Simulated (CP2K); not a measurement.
# Trimethylphosphine oxide: bond lengths and angles

Trimethylphosphine oxide (C₃H₉OP), its geometry optimised with PBE in CP2K. Hydrogen atoms carry no label.

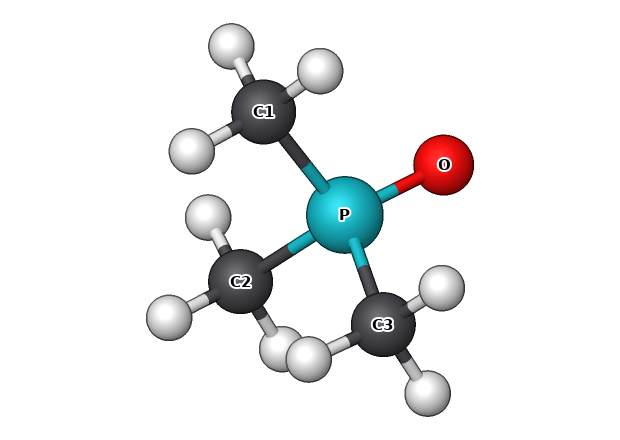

The atoms other than hydrogen don't lie in one plane. Among the bonds without hydrogen the shortest is a P–O bond with 1.491 Å, the longest a P–C bond with 1.820 Å. The four neighbours of P form a tetrahedron.

| bond | length (Å) |
| --- | --- |
| C1–P | 1.818 |
| P–C2 | 1.818 |
| P–C3 | 1.820 |
| P–O | 1.491 |

```
  angle  degrees
C1–P–C2    104.5
C1–P–C3    104.7
 C1–P–O    113.9
C2–P–C3    104.9
 C2–P–O    113.9
 C3–P–O    114.0
```

Measured cost: 5.2 min on 2 threads of Intel Xeon 6975P-C (Granite Rapids), shared host (CP2K, relaxation, PBE, C3H9OP, 14 atoms, basis TZV2P-MOLOPT).
